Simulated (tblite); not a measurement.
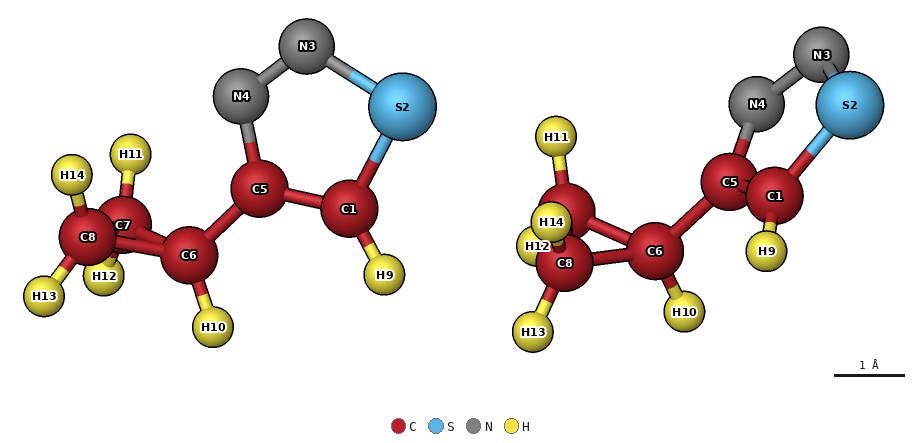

Two geometries of C5H6N2S, drawn at one scale. One is the start of a relaxation, the other its converged end. Style: ball-and-stick. Shown from a free direction.

Theory: GFN2-xTB geometry optimisation, gas phase in tblite 0.8.0. 

Q: Which geometry has the lower energy?

A: The left one is the relaxed one. After 85 geometry steps the energy has fallen by 10.2 kcal/mol. H9 moves most after the best rigid fit: 1.69 Å. By element the largest moves are H 1.69 Å, N 1.31 Å, C 0.77 Å, S 0.36 Å. Near-neighbour distances that change, for instance: C5–C6 1.559 → 1.465 Å, N3–N4 1.335 → 1.252 Å, S2–N3 1.683 → 1.660 Å, N4–C5 1.366 → 1.350 Å. Among the angles between lasting bonds that change: C1–C5–C6 122.5° → 127.0°, C1–C5–N4 115.4° → 111.7°, N3–N4–C5 112.3° → 115.4°. Groups turn about C5–C6 by about 80°.

Cost: the GFN2-xTB geometry optimisation behind this (14 atoms in its input) took 0.37 s of wall time on one thread of Intel Xeon 6975P-C, with a peak memory of 0.18 GiB. The host was shared with other jobs, which can slow a run.
